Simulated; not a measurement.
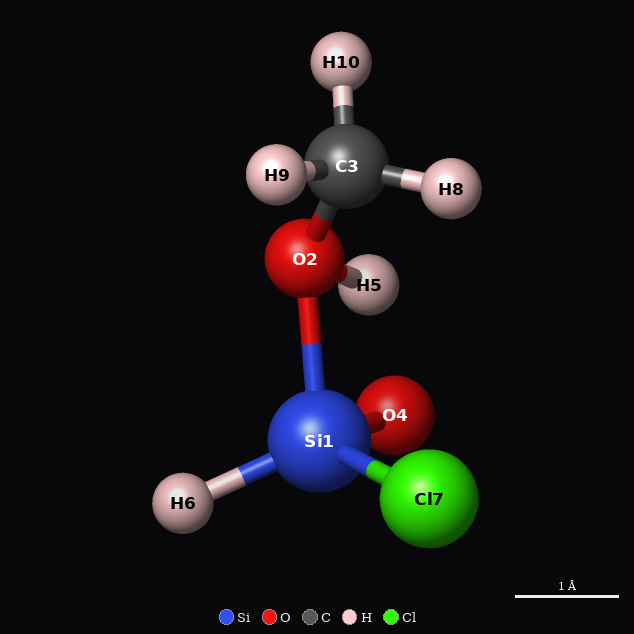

The picture comes from a calculation with the program.

The view is orthographic, and the bar gives the scale. Geometry: start.

Write Cartesian coordinates in Å in the frame of the picture: x to the right, y up, z towards the viewer, origin at the mean of the atomic positions.

```xyz
10
CH5ClO2Si
Si  -0.22  -1.39  -0.49
O   -0.36   0.40  -0.38
C    0.05   1.30   0.63
O    0.52  -1.14  -1.87
H    0.27   0.14  -1.37
H   -1.55  -2.00  -0.37
Cl   0.86  -1.95   1.18
H    1.07   1.09   0.97
H   -0.64   1.22   1.49
H    0.00   2.32   0.23
```

Time and hardware: the PBE0-D4/def2-SVP run behind this (10 atoms in its input) took 2.8 min of wall time on 4 threads of AMD EPYC. The host was shared with other jobs. The program was a development build.
